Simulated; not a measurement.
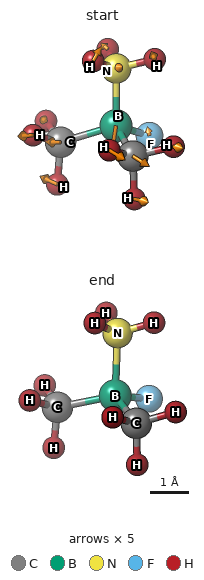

The structure of C2H9BFN (coarse preliminary run) before (top) and after (bottom) a relaxation, at one scale. The orange arrows give the displacements, 5 times their true length.

The picture is a ball-and-stick view, seen from a free direction.

The start comes from a force field.

These are results of RKS PBE-D4/def2-SVP, not measurements.

Input
```yaml
crystal:
  periodic: [false, false, false]
  atoms:
    - {symbol: C, position_ang: [-1.369000, 0.415100, 0.303800]}
    - {symbol: B, position_ang: [0.071700, 0.284700, -0.283000]}
    - {symbol: C, position_ang: [1.104500, 0.340300, 0.911500]}
    - {symbol: N, position_ang: [0.273300, -1.039100, -1.041100]}
    - {symbol: F, position_ang: [0.357100, 1.376000, -1.218300]}
    - {symbol: H, position_ang: [-1.509200, 1.446500, 0.821600]}
    - {symbol: H, position_ang: [-1.627500, -0.361700, 1.001500]}
    - {symbol: H, position_ang: [-2.108100, 0.457400, -0.551400]}
    - {symbol: H, position_ang: [1.061000, 1.325900, 1.501200]}
    - {symbol: H, position_ang: [2.169500, 0.236800, 0.548200]}
    - {symbol: H, position_ang: [0.933100, -0.486900, 1.662600]}
    - {symbol: H, position_ang: [0.020800, -1.841200, -0.376600]}
    - {symbol: H, position_ang: [1.116900, -1.123200, -1.438000]}
    - {symbol: H, position_ang: [-0.507000, -1.059900, -1.813200]}
basis:
  gaussian: {orbitals: def2-SVP}
hamiltonian: {xc: pbe, dispersion: d4}
relax: {f_tol: 0.03, max_steps: 200}
```

Describe what moved and what it gained.

The largest move after the best rigid fit is that of B2, 0.14 Å. By element the largest moves are B 0.14 Å, H 0.13 Å, C 0.12 Å, N 0.07 Å, F 0.05 Å. Some distances before and after: B2–N4 1.539 → 1.696 Å, N4–H13 0.936 → 1.031 Å, N4–H14 1.098 → 1.031 Å, C1–B2 1.561 → 1.616 Å. Among the angles between lasting bonds that change: C1–B2–C3 108.4° → 116.9°, N4–B2–F5 107.5° → 100.6°, C1–B2–N4 112.2° → 105.7°. The energy falls by 0.849 eV in 6 geometry steps. The largest force component goes from 7.3 to 0.0045 eV/Å.

Cost: a run of the calculation behind this (14 atoms in its input) needed 11 s on 4 threads of Arm Neoverse V1. Launch command: `dft run in.yaml --threads 4 --pin off --events-out ev --progress --plain --max-ram 10444MiB`. The host was shared with other jobs. The program was a development build.
